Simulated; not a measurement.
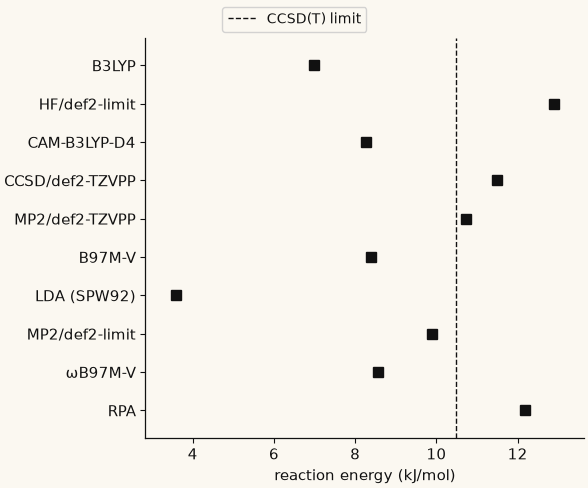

Electronic reaction energy of Ge₂NH₆F ([F][GeH2][NH][GeH3]) + CH₅N (CN) → CH₇GeN (C[NH][GeH3]) + GeNH₄F ([NH2][GeH2][F]) (SMILES in brackets) at several levels (functionals in def2-TZVPP unless a basis is named), isolated molecules at PBE0-D4 triple-zeta geometries, minima by their frequencies, no zero-point or thermal terms. The line is frozen-core CCSD(T) at the basis limit (MP2 extrapolated from triple and quadruple zeta, plus CCSD(T) less MP2 in a smaller set). RPA holds a correlation term that converges slowly with the basis, so part of the distance to the limit is basis error. No dispersion term is added to B3LYP. The distance of CCSD/def2-TZVPP and MP2/def2-TZVPP to the limit includes basis error.

What range do the values span, the line included?

From 3.6 kJ/mol (LDA (SPW92)) to 12.9 kJ/mol (HF/def2-limit).

Give the values.

| level | kJ/mol | less CCSD(T) limit |
| --- | --- | --- |
| B3LYP | 7.0 | −3.5 |
| HF/def2-limit | 12.9 | 2.4 |
| CAM-B3LYP-D4 | 8.3 | −2.2 |
| CCSD/def2-TZVPP | 11.5 | 1.0 |
| MP2/def2-TZVPP | 10.7 | 0.3 |
| B97M-V | 8.4 | −2.1 |
| LDA (SPW92) | 3.6 | −6.9 |
| MP2/def2-limit | 9.9 | −0.6 |
| ωB97M-V | 8.6 | −1.9 |
| RPA | 12.2 | 1.7 |
| CCSD(T) limit | 10.5 | 0.0 |

Caveats: no scalar relativity up to krypton; outer-core shells are correlated without core-valence functions, which makes the correlated values less sure; one conformer of each flexible molecule.
